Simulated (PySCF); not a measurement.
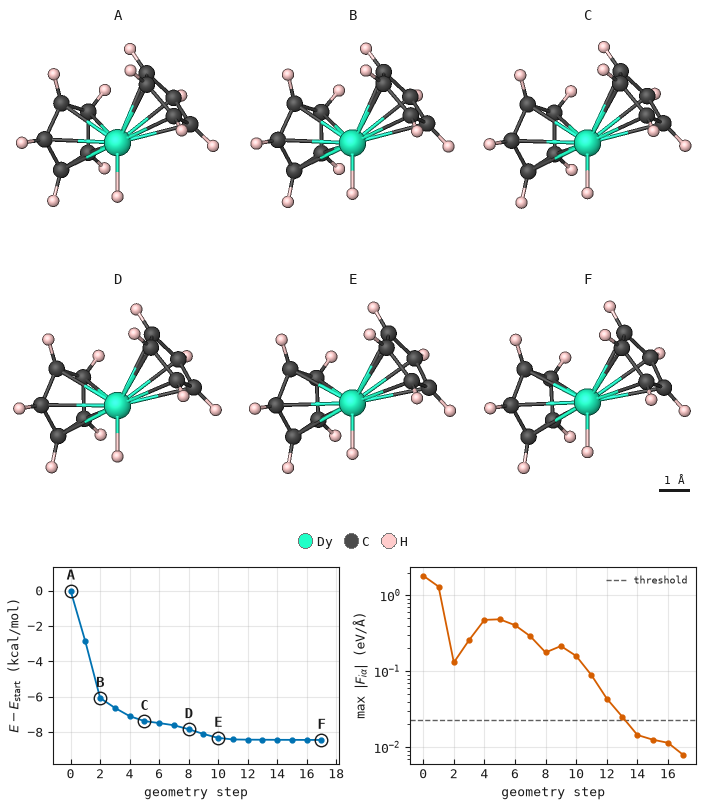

Frames of a relaxation of C₁₀H₁₁Dy, marked on the history of the run. Style: ball-and-stick. Shown at a tilt.

These are results of PySCF, RKS TPSS, Dy lcecp-1-SVP with ECP55, C def2-SVP, H def2-SVP; non-relativistic Hamiltonian with scalar-relativistic core potentials; density fitting, not measurements.

The input:
```
mol = gto.M(atom='''
Dy    -0.00000     0.00000    -0.44621
C      2.54830    -0.31320    -0.46061
C      2.31710     1.01480    -0.00631
C      1.67270     0.94030     1.25959
C      1.50570    -0.43360     1.58769
C      2.04690    -1.20830     0.52449
H      3.07040    -0.59530    -1.37631
H      2.63090     1.92890    -0.51271
H      1.40610     1.78740     1.89359
H      1.08870    -0.82420     2.51729
H      2.11730    -2.29680     0.49639
C     -2.54830     0.31320    -0.46061
C     -2.31710    -1.01480    -0.00631
C     -1.67270    -0.94030     1.25959
C     -1.50570     0.43360     1.58769
C     -2.04690     1.20830     0.52449
H     -3.07040     0.59530    -1.37631
H     -2.63090    -1.92890    -0.51271
H     -1.40610    -1.78740     1.89359
H     -1.08870     0.82420     2.51729
H     -2.11730     2.29680     0.49639
H     -0.00000     0.00000    -2.63371''',
    basis={'Dy': 'lcecp-1-SVP', 'C': 'def2-SVP', 'H': 'def2-SVP'},
    ecp={'Dy': 'lcecp-1-SVP'},
    charge=0, spin=0)
mf = dft.RKS(mol, xc='TPSS')
mf.grids.atom_grid = (50, 194)  # f atoms: at least (60, 302), unpruned
mf = mf.density_fit()  # Dy AutoAux, C def2-universal-JKFIT, H def2-universal-JKFIT
mf.conv_tol = 1e-08; mf.max_cycle = 55
mf.kernel(dm0)
# quasi-Newton relaxation in Cartesian coordinates to a largest gradient under 0.00045 Eh/bohr, steps kept in the point group
```

Run as
```bash
OMP_NUM_THREADS=4 python run.py
```

**Describe the path.**

After 17 geometry steps the energy has fallen by 8.44 kcal/mol. Largest force component: 1.8 eV/Å at the start, 0.0079 eV/Å at the end. The largest moves after the best rigid fit, 0.46 Å, are those of H10 and H20. By element the largest moves are H 0.46 Å, C 0.35 Å, Dy 0.19 Å. Some distances before and after: Dy1–H22 2.188 → 2.031 Å, Dy1–C12 2.568 → 2.677 Å, Dy1–C16 2.567 → 2.671 Å, C12–C16 1.422 → 1.427 Å. Among the angles between lasting bonds that change: Dy1–C2–H7 120.7° → 117.5°, Dy1–C3–H8 120.7° → 117.9°, Dy1–C15–H20 120.7° → 118.6°. From step 0 to 2: H22 moves most (0.12 Å), energy −6.07 kcal/mol. From step 2 to 5: H atoms move most (0.12 Å), energy −1.31 kcal/mol. From step 5 to 8: H atoms move most (0.11 Å), energy −0.46 kcal/mol. From step 8 to 10: H atoms move most (0.11 Å), energy −0.49 kcal/mol. From step 10 to 17: H atoms move most (0.07 Å), energy −0.12 kcal/mol.

```json
{"step": "0", "E − E(0), kcal/mol": "0.00", "largest force component, eV/Å": "1.8171"}
{"step": "1", "E − E(0), kcal/mol": "-2.88", "largest force component, eV/Å": "1.3079"}
{"step": "2", "E − E(0), kcal/mol": "-6.07", "largest force component, eV/Å": "0.1309"}
{"step": "3", "E − E(0), kcal/mol": "-6.63", "largest force component, eV/Å": "0.2585"}
{"step": "4", "E − E(0), kcal/mol": "-7.10", "largest force component, eV/Å": "0.4759"}
{"step": "5", "E − E(0), kcal/mol": "-7.38", "largest force component, eV/Å": "0.4844"}
{"step": "6", "E − E(0), kcal/mol": "-7.49", "largest force component, eV/Å": "0.4054"}
{"step": "7", "E − E(0), kcal/mol": "-7.61", "largest force component, eV/Å": "0.2899"}
{"step": "8", "E − E(0), kcal/mol": "-7.84", "largest force component, eV/Å": "0.1774"}
{"step": "9", "E − E(0), kcal/mol": "-8.11", "largest force component, eV/Å": "0.2153"}
{"step": "10", "E − E(0), kcal/mol": "-8.33", "largest force component, eV/Å": "0.1594"}
{"step": "11", "E − E(0), kcal/mol": "-8.42", "largest force component, eV/Å": "0.0889"}
{"step": "12", "E − E(0), kcal/mol": "-8.43", "largest force component, eV/Å": "0.0438"}
{"step": "13", "E − E(0), kcal/mol": "-8.43", "largest force component, eV/Å": "0.0254"}
{"step": "14", "E − E(0), kcal/mol": "-8.44", "largest force component, eV/Å": "0.0145"}
{"step": "15", "E − E(0), kcal/mol": "-8.44", "largest force component, eV/Å": "0.0126"}
{"step": "16", "E − E(0), kcal/mol": "-8.44", "largest force component, eV/Å": "0.0115"}
{"step": "17", "E − E(0), kcal/mol": "-8.44", "largest force component, eV/Å": "0.0079"}
```

The PySCF run behind this (22 atoms in its input) took 5.7 min (wall time) on 4 threads of Arm Neoverse V2. The host was shared, so the time is rough.
